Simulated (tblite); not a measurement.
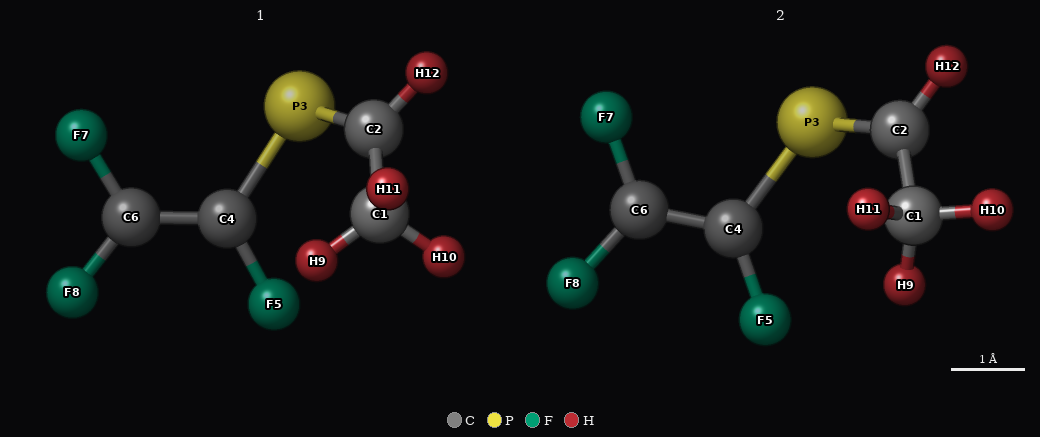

Two geometries of C$_{4}$H$_{4}$F$_{3}$P, drawn at one scale. One is the start of a relaxation, the other its converged end. The picture is a ball-and-stick view, seen at a tilt.

All numbers below come from tblite, GFN2-xTB geometry optimisation, gas phase. 

> Which of the two is the end point?

Structure 1 is the relaxed one. Over 116 geometry steps the energy falls by 12.4 kcal/mol. The largest move after the best rigid fit is that of H9, 1.10 Å. Largest moves by element: H 1.10 Å, F 0.50 Å, P 0.29 Å, C 0.24 Å. Among the contacts that change: C6–F8 1.377 → 1.324 Å, C1–H10 1.141 → 1.092 Å, C1–H11 1.124 → 1.090 Å, C6–F7 1.362 → 1.328 Å. Among the angles between lasting bonds that change: C2–P3–C4 116.4° → 101.3°, C1–C2–P3 123.1° → 131.0°, F7–C6–F8 117.6° → 110.9°. Groups turn about C1–C2 by about 50°.
